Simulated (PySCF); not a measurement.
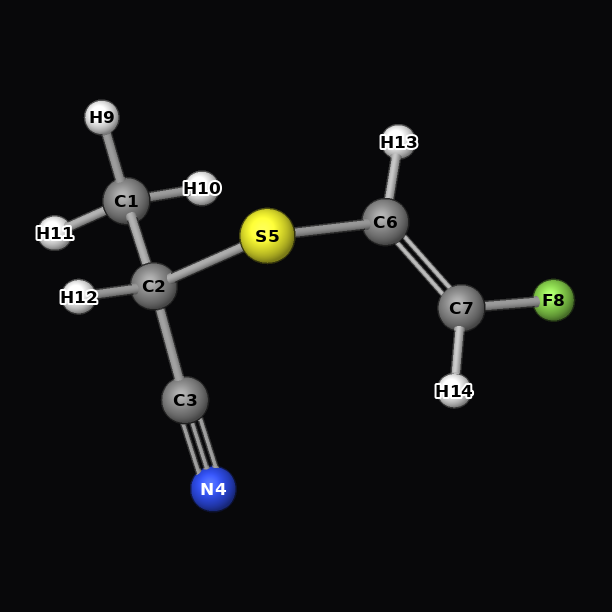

The questions are on isotropic NMR shieldings of the H atoms. The geometry was computed by an optimisation with PBE0-D3(BJ)/def2-SVP. No frequency run is at hand to confirm it as a minimum. Method: GIAO PBE0/pcSseg-1 NMR shielding, non-relativistic, IEF-PCM acetonitrile (PySCF 2.14.0).

Give the isotropic NMR shieldings of the H atoms atom by atom.

```json
{"atom": "H9", "σ (ppm)": "29.80"}
{"atom": "H10", "σ (ppm)": "29.50"}
{"atom": "H11", "σ (ppm)": "29.53"}
{"atom": "H12", "σ (ppm)": "27.79"}
{"atom": "H13", "σ (ppm)": "24.90"}
{"atom": "H14", "σ (ppm)": "23.82"}
```

Run time: the PBE0/pcSseg-1 NMR shielding run behind this (14 atoms in its input) took 15 s (wall time) on one thread (processor not recorded).
